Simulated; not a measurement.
# KAg3: one candidate structure, part 3 of 4

Aim: relax KAg3 from this start, Ni3Sn (D0_19) type (P6_3/mmc, No. 194), and see where it ends.

DFT PBE, scalar-relativistic, plane waves, PAW. The steps go on from the part before.

**4. The relaxation (candidate A)**

input.yaml

```yaml
crystal:
  lattice:
    - [7.2404357554, 0.0, 0.0]
    - [-3.6202178777, 6.2704012987, 0.0]
    - [0.0, 0.0, 4.8629772846]
  atoms:
    - { symbol: K, position: [0.3333333333, 0.6666666667, 0.25] }
    - { symbol: K, position: [0.6666666667, 0.3333333333, 0.75] }
    - { symbol: Ag, position: [0.8706774848, 0.7413549696, 0.25] }
    - { symbol: Ag, position: [0.1293225152, 0.8706774848, 0.75] }
    - { symbol: Ag, position: [0.2586450304, 0.1293225152, 0.25] }
    - { symbol: Ag, position: [0.1293225152, 0.2586450304, 0.75] }
    - { symbol: Ag, position: [0.8706774848, 0.1293225152, 0.25] }
    - { symbol: Ag, position: [0.7413549696, 0.8706774848, 0.75] }
basis:
  ecutwfc: 420
kpoints:
  mp_grid: { grid: [6, 6, 8] }
hamiltonian:
  xc: pbe
scf:
  occupations: { method: gaussian, width: 0.1 }
output:
  forces: true
  stress: true
  eigenvalues: true
relax:
  adjacent_minimum: "off"
  f_tol: 0.01
  max_steps: 80
  cell: { stress_tol: 0.05 }
```

On the command line:

```bash
$ dft run input.yaml --threads 1 --pin off --max-ram 2560MiB --backend cpu --events-out ev --progress --plain --runs-dir out
```

Output:

```text
Warning: RAYON_NUM_THREADS=1 ignored (pool sized by the plan → 1); use --threads N
Engine: dft, aarch64-unknown-linux-gnu
Pseudopotentials: kind: paw
Pseudopotential: K, paw, valence charge 9, recommended cutoff 420 eV (normal), K.paw
Pseudopotential: Ag, paw, valence charge 19, recommended cutoff 420 eV (normal), Ag.paw
Functional definition: PBE
  parameter kappa = 0.804
  parameter beta = 0.06672455060314922
  exchange = pbe_x(kappa = kappa, mu = beta*pi^2/3)
  correlation = pbe_c(beta = beta)
Crystal: 8 atoms, lattice volume = 220.781 Å³
Basis set: ecut = 420 eV, 4349 PW (Γ), exchange–correlation on 100×100×72 points (8 copies of the dense FFT grid, shifted against one another)
Bands: 80, of which v1, the nominal top of the filled ones, is band 66 counted from 1 (65 counted from 0)
Symmetry: 24 space group operations
Space group: P63/mmc (ITA 194), of the structure as read, at distance tolerance 6.0e-5 Å
k-points: 35 of 288
Non-local potential: K, projectors of the file, l = 0: 3, l = 1: 2, l = 2: 2
Non-local potential: Ag, projectors of the file, l = 0: 3, l = 1: 2, l = 2: 2, l = 3: 1
PAW form: soft (Blöchl's): semilocal exchange-correlation on the pseudo side does not see the compensation charge
PAW one-centre angular grid: K, 110 points (default); XC on 64 Gauss nodes
PAW one-centre angular grid: Ag, 590 points (default); XC on 64 Gauss nodes
Initial density: superposition of atomic densities (neutral atoms: chi_scale 0, normalization atom), corrected by the library's trained network
Initial wavefunctions: pseudopotential atomic-orbital guess
Functional: x = pbe(κ = 0.804, μ = 0.2195149727645171), c = pbe(β = 0.06672455060314922)
SCF iter   1: F=—  HF=-48617.792961 eV  |F-HF|=—  |Δ(HF+E_count)|=         —  Δρ=1.55e-3  dr2=8.99e-3  ethr=1.77e-3  ⟨swp⟩=6.4  Hψ=9689  notcnv=0  defer=61
preconditioner: auto → LDOS  [metal: Δε(μ)=0.042 eV  Ē_g=9.481 eV  σ=0.100 eV  W_gap=0.23  n_scr=56 (ndim 8)  ℏωp=22.4 eV  f_vac=0.117  D(μ)=3.38/eV (n_scr^D=20)  β→1.0]
SCF iter   2: F=—  HF=-48617.797336 eV  |F-HF|=—  |Δ(HF+E_count)|=   4.38e-3  Δρ=1.57e-3  dr2=6.52e-3  ethr=6.81e-6  ⟨swp⟩=2.1  Hψ=4700  notcnv=0  defer=88
SCF iter   3: F=—  HF=-48617.796364 eV  |F-HF|=—  |Δ(HF+E_count)|=   9.72e-4  Δρ=7.43e-4  dr2=1.85e-3  ethr=4.94e-6  ⟨swp⟩=2.0  Hψ=4622  notcnv=0  defer=88
SCF iter   4: F=—  HF=-48617.796098 eV  |F-HF|=—  |Δ(HF+E_count)|=   2.66e-4  Δρ=2.49e-4  dr2=2.75e-4  ethr=1.40e-6  ⟨swp⟩=2.6  Hψ=3600  notcnv=0  defer=88
SCF iter   5: F=—  HF=-48617.796059 eV  |F-HF|=—  |Δ(HF+E_count)|=   3.94e-5  Δρ=8.52e-5  dr2=1.80e-5  ethr=2.08e-7  ⟨swp⟩=2.0  Hψ=3965  notcnv=0  defer=88
SCF iter   6: F=—  HF=-48617.796040 eV  |F-HF|=—  |Δ(HF+E_count)|=   1.91e-5  Δρ=2.33e-5  dr2=2.74e-6  ethr=1.36e-8  ⟨swp⟩=2.0  Hψ=3763  notcnv=0  defer=88
SCF iter   7: F=-48617.796039 eV  HF=-48617.796039 eV  |F-HF|=7.45e-8  |Δ(HF+E_count)|=   2.49e-7  Δρ=5.21e-6  dr2=7.74e-8  ethr=7.58e-11  ⟨swp⟩=9.4  Hψ=13937  notcnv=0
SCF 1 converged in 7 iterations: F = -48617.796039 eV  dr2 = 7.74e-8
relax step   1: F+E_penalty+E_count = -48617.79603946 eV  Δ(F+E_penalty+E_count) = +0.000e0 eV  max|allowed force component| = 6.105e-2 eV/Å  Δτ_max = 0.0000 Å  P = +0.131 GPa  Ω = 220.781 Å³  (7 SCF iters, dr2 threshold 1.00e-7 eV, accepted)
Crystal: 8 atoms, lattice volume = 221.199 Å³
Basis set: ecut = 420 eV, 4299 PW (Γ), exchange–correlation on 100×100×72 points (8 copies of the dense FFT grid, shifted against one another)
Initial density: handed on by an earlier stage of this run
Initial wavefunctions: those handed on with the density
iter 1 solved again at ethr=6.85e-7 eV; its pass at ethr=3.10e-3 eV (dr2=9.04e-4 eV) is discarded
SCF iter   1: F=—  HF=-48617.837529 eV  |F-HF|=—  |Δ(HF+E_count)|=         —  Δρ=7.56e-4  dr2=8.28e-4  ethr=6.85e-7  ⟨swp⟩=2.2  Hψ=13816  notcnv=0
preconditioner: auto → LDOS  [metal: Δε(μ)=0.011 eV  Ē_g=9.476 eV  σ=0.100 eV  W_gap=0.06  n_scr=56 (ndim 8)  ℏωp=22.3 eV  f_vac=0.130  D(μ)=3.32/eV (n_scr^D=8)  β→1.0]
SCF iter   2: F=—  HF=-48617.837675 eV  |F-HF|=—  |Δ(HF+E_count)|=   1.46e-4  Δρ=3.19e-4  dr2=6.55e-4  ethr=6.27e-7  ⟨swp⟩=2.0  Hψ=4328  notcnv=0
SCF iter   3: F=—  HF=-48617.837540 eV  |F-HF|=—  |Δ(HF+E_count)|=   1.36e-4  Δρ=2.24e-4  dr2=1.75e-4  ethr=4.96e-7  ⟨swp⟩=2.0  Hψ=3999  notcnv=0
SCF iter   4: F=—  HF=-48617.837508 eV  |F-HF|=—  |Δ(HF+E_count)|=   3.12e-5  Δρ=5.90e-5  dr2=1.12e-5  ethr=1.33e-7  ⟨swp⟩=2.0  Hψ=3970  notcnv=0
SCF iter   5: F=—  HF=-48617.837510 eV  |F-HF|=—  |Δ(HF+E_count)|=   1.72e-6  Δρ=5.19e-5  dr2=4.90e-6  ethr=8.50e-9  ⟨swp⟩=2.0  Hψ=3996  notcnv=0
SCF iter   6: F=-48617.837509 eV  HF=-48617.837509 eV  |F-HF|=3.62e-8  |Δ(HF+E_count)|=   9.72e-7  Δρ=6.53e-6  dr2=1.16e-7  ethr=6.06e-10  ⟨swp⟩=4.0  Hψ=11043  notcnv=0
SCF 2 converged in 6 iterations: F = -48617.837509 eV  dr2 = 1.16e-7
relax step   2: F+E_penalty+E_count = -48617.83750912 eV  Δ(F+E_penalty+E_count) = -4.147e-2 eV  max|allowed force component| = 2.105e-2 eV/Å  Δτ_max = 0.0000 Å  P = +0.184 GPa  Ω = 221.199 Å³  energy of the carried Pulay correction = -8.993e-5 eV  (6 SCF iters, dr2 threshold 8.00e-7 eV, accepted)
Crystal: 8 atoms, lattice volume = 227.122 Å³
Basis set: ecut = 420 eV, 4431 PW (Γ), exchange–correlation on 100×100×72 points (8 copies of the dense FFT grid, shifted against one another)
iter 1 solved again at ethr=1.20e-5 eV; its pass at ethr=3.10e-3 eV (dr2=1.58e-2 eV) is discarded
SCF iter   1: F=—  HF=-48617.858140 eV  |F-HF|=—  |Δ(HF+E_count)|=         —  Δρ=2.28e-3  dr2=1.61e-2  ethr=1.20e-5  ⟨swp⟩=2.9  Hψ=13700  notcnv=0
preconditioner: auto → LDOS  [metal: Δε(μ)=0.050 eV  Ē_g=9.456 eV  σ=0.100 eV  W_gap=0.27  n_scr=56 (ndim 8)  ℏωp=22.0 eV  f_vac=0.152  D(μ)=3.41/eV (n_scr^D=8)  β→1.0]
SCF iter   2: F=—  HF=-48617.856730 eV  |F-HF|=—  |Δ(HF+E_count)|=   1.41e-3  Δρ=2.09e-3  dr2=1.64e-2  ethr=1.20e-5  ⟨swp⟩=2.2  Hψ=4831  notcnv=0
SCF iter   3: F=—  HF=-48617.852924 eV  |F-HF|=—  |Δ(HF+E_count)|=   3.81e-3  Δρ=6.59e-4  dr2=1.45e-3  ethr=1.20e-5  ⟨swp⟩=2.0  Hψ=3995  notcnv=0
SCF iter   4: F=—  HF=-48617.852540 eV  |F-HF|=—  |Δ(HF+E_count)|=   3.84e-4  Δρ=1.61e-4  dr2=8.68e-5  ethr=1.10e-6  ⟨swp⟩=2.0  Hψ=4340  notcnv=0
SCF iter   5: F=—  HF=-48617.852530 eV  |F-HF|=—  |Δ(HF+E_count)|=   9.42e-6  Δρ=1.41e-4  dr2=6.94e-5  ethr=6.58e-8  ⟨swp⟩=2.0  Hψ=4907  notcnv=0
SCF iter   6: F=—  HF=-48617.852519 eV  |F-HF|=—  |Δ(HF+E_count)|=   1.14e-5  Δρ=2.38e-5  dr2=1.04e-6  ethr=5.26e-8  ⟨swp⟩=2.0  Hψ=3954  notcnv=0
SCF iter   7: F=-48617.852520 eV  HF=-48617.852520 eV  |F-HF|=2.98e-8  |Δ(HF+E_count)|=   1.47e-6  Δρ=3.86e-6  dr2=3.07e-8  ethr=4.02e-10  ⟨swp⟩=7.3  Hψ=11663  notcnv=0
SCF 3 converged in 7 iterations: F = -48617.852520 eV  dr2 = 3.07e-8
relax step   3: F+E_penalty+E_count = -48617.85252044 eV  Δ(F+E_penalty+E_count) = -1.501e-2 eV  max|allowed force component| = 4.724e-2 eV/Å  Δτ_max = 0.0338 Å  P = +0.283 GPa  Ω = 227.122 Å³  energy of the carried Pulay correction = -1.347e-3 eV  (7 SCF iters, dr2 threshold 5.31e-7 eV, accepted)
[... 11 lines left out ...]
relax step   4: F+E_penalty+E_count = -48617.85340957 eV  Δ(F+E_penalty+E_count) = -8.891e-4 eV  max|allowed force component| = 3.701e-2 eV/Å  Δτ_max = 0.0052 Å  P = -0.178 GPa  Ω = 229.339 Å³  energy of the carried Pulay correction = -1.810e-3 eV  (6 SCF iters, dr2 threshold 5.05e-7 eV, accepted)
[... 11 lines left out ...]
relax step   5: F+E_penalty+E_count = -48617.85439107 eV  Δ(F+E_penalty+E_count) = -9.815e-4 eV  max|allowed force component| = 1.070e-3 eV/Å  Δτ_max = 0.0017 Å  P = -0.003 GPa  Ω = 228.330 Å³  energy of the carried Pulay correction = -1.600e-3 eV  (6 SCF iters, dr2 threshold 8.56e-8 eV, accepted)
Basis set: ecut = 420 eV, 4479 PW (Γ), exchange–correlation on 100×100×64 points (8 copies of the dense FFT grid, shifted against one another)
Initial wavefunctions: pseudopotential atomic-orbital guess (no wavefunctions were taken with the density)
iter 1 solved again at ethr=7.33e-8 eV; its pass at ethr=3.10e-3 eV (dr2=9.68e-5 eV) is discarded
SCF iter   1: F=—  HF=-48617.854935 eV  |F-HF|=—  |Δ(HF+E_count)|=         —  Δρ=1.42e-4  dr2=4.45e-6  ethr=7.33e-8  ⟨swp⟩=3.1  Hψ=17272  notcnv=0
preconditioner: auto → LDOS  [metal: Δε(μ)=0.044 eV  Ē_g=9.402 eV  σ=0.100 eV  W_gap=0.24  n_scr=56 (ndim 8)  ℏωp=22.0 eV  f_vac=0.160  D(μ)=3.42/eV (n_scr^D=8)  β→1.0]
SCF iter   2: F=—  HF=-48617.855455 eV  |F-HF|=—  |Δ(HF+E_count)|=   5.19e-4  Δρ=3.38e-5  dr2=1.68e-6  ethr=3.37e-9  ⟨swp⟩=2.0  Hψ=5119  notcnv=0
SCF iter   3: F=—  HF=-48617.855454 eV  |F-HF|=—  |Δ(HF+E_count)|=   9.70e-7  Δρ=2.21e-5  dr2=1.04e-6  ethr=1.27e-9  ⟨swp⟩=2.0  Hψ=5115  notcnv=0
SCF iter   4: F=—  HF=-48617.855454 eV  |F-HF|=—  |Δ(HF+E_count)|=   4.03e-7  Δρ=8.25e-6  dr2=1.51e-7  ethr=7.90e-10  ⟨swp⟩=2.4  Hψ=3980  notcnv=0
SCF iter   5: F=—  HF=-48617.855454 eV  |F-HF|=—  |Δ(HF+E_count)|=   2.10e-8  Δρ=1.67e-6  dr2=8.52e-9  ethr=1.15e-10  ⟨swp⟩=2.0  Hψ=3936  notcnv=0
SCF iter   6: F=—  HF=-48617.855454 eV  |F-HF|=—  |Δ(HF+E_count)|=  7.06e-10  Δρ=3.70e-7  dr2=3.96e-10  ethr=6.45e-12  ⟨swp⟩=2.0  Hψ=3964  notcnv=0
SCF iter   7: F=-48617.855454 eV  HF=-48617.855454 eV  |F-HF|=4.37e-11  |Δ(HF+E_count)|=  2.76e-10  Δρ=8.43e-8  dr2=1.88e-11  ethr=1.00e-12  ⟨swp⟩=5.0  Hψ=9425  notcnv=0
SCF 6 converged in 7 iterations: F = -48617.855454 eV  dr2 = 1.88e-11
relax step   6: F+E_penalty+E_count = -48617.85545424 eV  Δ(F+E_penalty+E_count) = -1.063e-3 eV  max|allowed force component| = 1.197e-3 eV/Å  Δτ_max = 0.0000 Å  P = -0.012 GPa  Ω = 228.330 Å³  stress off target by 1.58e-2 GPa  SCF on the basis re-selected at this cell (its energy is not comparable with the rows above)  (7 SCF iters)
basis re-selected at this cell: Δ(F+E_penalty+E_count) = -1.063e-3 eV, ΔP = -0.009 GPa vs the last step (what re-selecting the basis moved, of the pressure what is left beyond the Pulay correction that the steps carried, after the strain that the cell walked since its last selection, with what the two solves' SCF thresholds leave and, on support functions, any second-order correction that the steps lacked; it is no measure of the basis error at this ecutwfc). The dense FFT grid was sized anew with the basis: this SCF ran on 50×50×32 points, the steps before it on 50×50×36, so part of this shift can come from that change (see relax.cell in the input reference). This SCF's stress stands 1.58e-2 GPa from its target on what of the cell is left free (relax.cell.stress_tol is 5.00e-2 GPa) and its largest allowed force component is 1.20e-3 eV/Å (relax.f_tol is 1.00e-2 eV/Å): within both
SCF converged after 7 iterations
Free energy (F): -48617.855454 eV
Harris-Foulkes:  -48617.855454 eV  (|F-HF|=4.37e-11)
Internal energy: -48617.838377 eV  (E = F + TS)
E sigma→0 (E₀):  -48617.846915 eV
Entropy (-TS):   -0.017078 eV (-2.135 meV/atom)
Fermi energy:    8.471630 eV
--- Per-component energies (eV) ---
  E_band       = -2533.614031
  E_kinetic    = 3673.345621
  E_local      = -24734.100027  (includes V_loc(G=0)·N_el)
  E_nonlocal   = 507.132692
  E_hartree    = 11143.865445
  E_xc         = -1375.260155
  E_vxc        = -1732.842173  (∫ρ·V_xc dr)
  E_paw        = -24979.742683  (= ΣΔE_a)
  E_vpaw       = -2534.883048  (= ΣTr[D̂ρ^β])
  E_aug_tail   = 0.001886  (compensation charges beyond the density's cutoff)
  E_ewald      = -12853.081156
  E_smearing   = -0.017078  (= −TS)
  E_closure    = 0.000000  (closes the sum)
  Σ components = -48617.855454   (vs F -48617.855454, Δ=0.00e0)
--- Forces (eV/Å), atoms counted from 1 ---
  atom   1  K      0.00000000     0.00000000    -0.00000000
  atom   2  K      0.00000000    -0.00000000     0.00000000
  atom   3  Ag     0.00000000     0.00119702     0.00000000
  atom   4  Ag    -0.00103665     0.00059851     0.00000000
  atom   5  Ag    -0.00103665    -0.00059851    -0.00000000
  atom   6  Ag     0.00000000    -0.00119702    -0.00000000
  atom   7  Ag     0.00103665    -0.00059851     0.00000000
  atom   8  Ag     0.00103665     0.00059851     0.00000000
  max |Σ_I F_I| component: 3.36e-18 eV/Å
--- Stress (GPa, compression-positive) ---
       -0.015763      -0.000000       0.000000
       -0.000000      -0.015763       0.000000
        0.000000       0.000000      -0.004944
  P = ⅓ Tr σ = -0.0122 GPa (-0.122 kbar)
--- Band table (eV; the first three rows and the last of 35) ---
  k-point 0: bands = ["-83.2830", "-83.2745", "-83.2745", "-83.2706", "-83.2684", "-83.2684", "-46.8261", "-46.8089", "-46.7901", "-46.7901", "-46.7841", "-46.7740", "-46.7740", "-46.7711", "-46.7711", "-46.7571", "-46.7321", "-46.7321", "-46.7285", "-46.7285", "-46.7230", "-46.7230", "-46.7170", "-46.7093", "-22.2544", "-22.2522", "-5.7781", "-5.7676", "-5.7676", "-5.7654", "-5.7422", "-5.7422", "2.6378", "2.9558", "3.2185", "3.2751", "3.2751", "3.3699", "3.3949", "3.3949", "3.6148", "3.7068", "3.7068", "3.8306", "4.0360", "4.0360", "4.3544", "4.3544", "4.5839", "4.6318", "4.6318", "4.7875", "4.8145", "4.8145", "4.8494", "4.8494", "4.8992", "4.8992", "4.9784", "5.1202", "5.1202", "5.2483", "5.6774", "7.2364", "7.2364", "8.1568", "8.7714", "8.7714", "9.8554", "10.3402", "12.9503", "13.4655", "13.4655", "14.0423", "14.0423", "14.1272", "14.3167", "14.3167", "14.6116", "14.6116"]
  k-point 1: bands = ["-83.2825", "-83.2743", "-83.2743", "-83.2711", "-83.2686", "-83.2686", "-46.8238", "-46.8088", "-46.7963", "-46.7963", "-46.7829", "-46.7751", "-46.7751", "-46.7651", "-46.7651", "-46.7556", "-46.7326", "-46.7326", "-46.7286", "-46.7286", "-46.7210", "-46.7210", "-46.7185", "-46.7129", "-22.2541", "-22.2521", "-5.7836", "-5.7721", "-5.7659", "-5.7659", "-5.7425", "-5.7425", "2.7114", "2.9346", "3.2683", "3.3064", "3.3064", "3.3068", "3.3068", "3.4092", "3.6770", "3.7832", "3.7832", "3.8748", "3.9610", "3.9610", "4.3931", "4.4443", "4.4443", "4.6111", "4.6111", "4.7459", "4.7459", "4.7853", "4.7853", "4.9159", "4.9384", "4.9384", "4.9887", "5.2383", "5.2470", "5.2470", "5.5741", "7.3065", "7.3065", "8.3002", "8.8677", "8.8677", "9.1953", "10.2314", "12.4645", "12.4645", "13.1511", "13.1511", "13.8725", "14.2258", "14.4118", "14.4118", "14.7273", "14.8315"]
  k-point 2: bands = ["-83.2812", "-83.2736", "-83.2736", "-83.2725", "-83.2693", "-83.2693", "-46.8182", "-46.8086", "-46.8031", "-46.8031", "-46.7844", "-46.7844", "-46.7786", "-46.7513", "-46.7509", "-46.7509", "-46.7330", "-46.7330", "-46.7288", "-46.7288", "-46.7231", "-46.7229", "-46.7185", "-46.7185", "-22.2534", "-22.2519", "-5.7968", "-5.7882", "-5.7615", "-5.7615", "-5.7435", "-5.7435", "2.8550", "2.9088", "3.2169", "3.2169", "3.3870", "3.3870", "3.4492", "3.4799", "3.7869", "3.7869", "3.8298", "3.8298", "3.8592", "4.0021", "4.1625", "4.4794", "4.4794", "4.5884", "4.5884", "4.7820", "4.7820", "4.7989", "4.7989", "4.9803", "4.9803", "5.0136", "5.0172", "5.2098", "5.2972", "5.3957", "5.3957", "7.5410", "7.5410", "7.8413", "8.7119", "9.1590", "9.1590", "10.3704", "11.0539", "11.0539", "12.0936", "12.0936", "14.0391", "14.4476", "14.6075", "14.6075", "15.2101", "15.3422"]
  k-point 34: bands = ["-83.2768", "-83.2768", "-83.2715", "-83.2715", "-83.2715", "-83.2715", "-46.8097", "-46.8097", "-46.8020", "-46.8020", "-46.8020", "-46.8020", "-46.7546", "-46.7546", "-46.7371", "-46.7371", "-46.7332", "-46.7332", "-46.7332", "-46.7332", "-46.7242", "-46.7242", "-46.7242", "-46.7242", "-22.2520", "-22.2520", "-5.8157", "-5.8157", "-5.7518", "-5.7518", "-5.7483", "-5.7483", "2.9578", "2.9578", "3.3213", "3.3213", "3.3288", "3.3288", "3.6550", "3.6550", "3.7461", "3.7461", "3.7654", "3.7654", "4.3548", "4.3548", "4.3665", "4.3665", "4.4022", "4.4022", "4.4872", "4.4872", "4.9022", "4.9022", "4.9149", "4.9149", "5.0255", "5.0255", "5.2584", "5.2584", "5.3335", "5.3335", "5.8480", "5.8480", "7.7590", "7.7590", "7.9484", "7.9484", "10.5885", "10.5885", "11.2071", "11.2071", "11.6796", "11.6796", "13.6776", "13.6776", "14.5106", "14.5106", "15.2327", "15.2327"]
--- Relaxed structure (5 steps of the walk, 5 accepted, 1 SCFs on fresh bases) ---
  F+E_penalty+E_count = -48617.85545424 eV   max|allowed force component| = 1.197e-3 eV/Å   (the final SCF, on the basis selected at the relaxed cell)
  cell:  # Å, volume = 228.3301 Å³
    - [7.47559119467487, 0.0, 0.0]
    - [-3.737795597337435, 6.474051882895698, 0.0]
    - [0.0, 0.0, 4.717821499441418]
  atoms:
    - { symbol: K, position: [0.3333333333333333, 0.6666666666666666, 0.25000000000000006] }
    - { symbol: K, position: [0.6666666666666666, 0.3333333333333333, 0.7500000000000001] }
    - { symbol: Ag, position: [0.873096447233491, 0.7461928944669823, 0.25000000000000006] }
    - { symbol: Ag, position: [0.12690355276650883, 0.8730964472334912, 0.7500000000000001] }
    - { symbol: Ag, position: [0.25380710553301766, 0.12690355276650883, 0.25000000000000006] }
    - { symbol: Ag, position: [0.12690355276650883, 0.25380710553301766, 0.7500000000000001] }
    - { symbol: Ag, position: [0.8730964472334911, 0.12690355276650883, 0.25000000000000006] }
    - { symbol: Ag, position: [0.7461928944669824, 0.8730964472334912, 0.7500000000000001] }
```

Wall time 3.2 min (1 thread of Arm Neoverse V2, shared host); peak memory 0.72 GiB.

Relaxation path:

| step | E - E(step 1) (eV/cell) | largest force component (eV/Å) | pressure (GPa) | volume (Å³) |
| --- | --- | --- | --- | --- |
| 1 | 0.0000 | 0.0611 | 0.13 | 220.78 |
| 2 | -0.0415 | 0.0210 | 0.18 | 221.20 |
| 3 | -0.0565 | 0.0472 | 0.28 | 227.12 |
| 4 | -0.0574 | 0.0370 | -0.18 | 229.34 |
| 5 | -0.0584 | 0.0011 | 0.00 | 228.33 |
| 6 | -0.0594 | 0.0012 | -0.01 | 228.33 |

Step 1 is the start. Step 6 repeats the geometry before it on a plane-wave basis chosen anew for that cell, so its energy need not be comparable with the rows above.

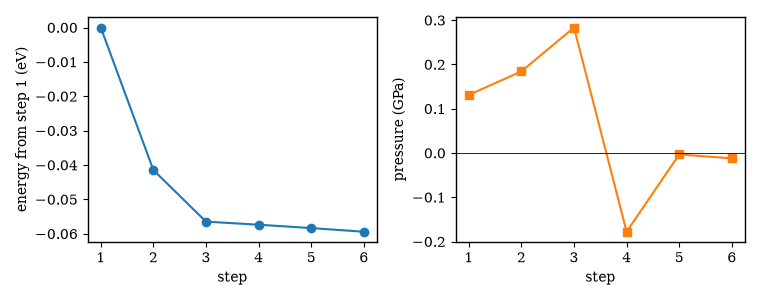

Energy and pressure along the relaxation.

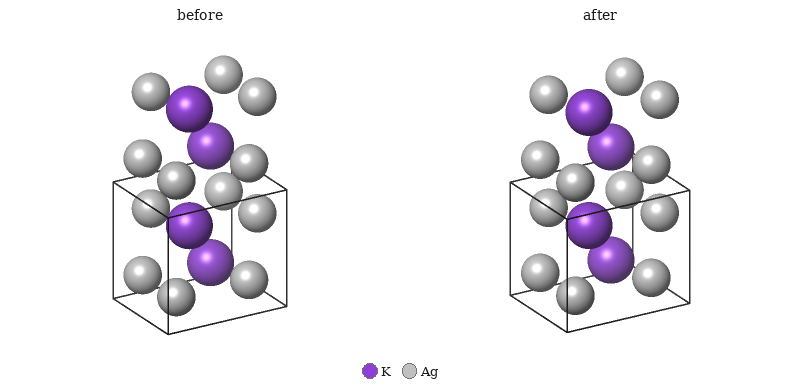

Before and after, at one scale.

|  | before | after | change |
| --- | --- | --- | --- |
| a (Å) | 7.240 | 7.476 | +3.2 % |
| b (Å) | 7.240 | 7.476 | +3.2 % |
| c (Å) | 4.863 | 4.718 | -3.0 % |
| volume (Å³/atom) | 27.60 | 28.54 | +3.4 % |
| shortest distance (Å) | 2.809 | 2.846 | +1.3 % |
| space group (0.01 Å) | P6_3/mmc | P6_3/mmc | same |

The run keeps the 24 symmetry operations of the start, so it could not have lowered the symmetry.

(Continued in part 4 of 4.)
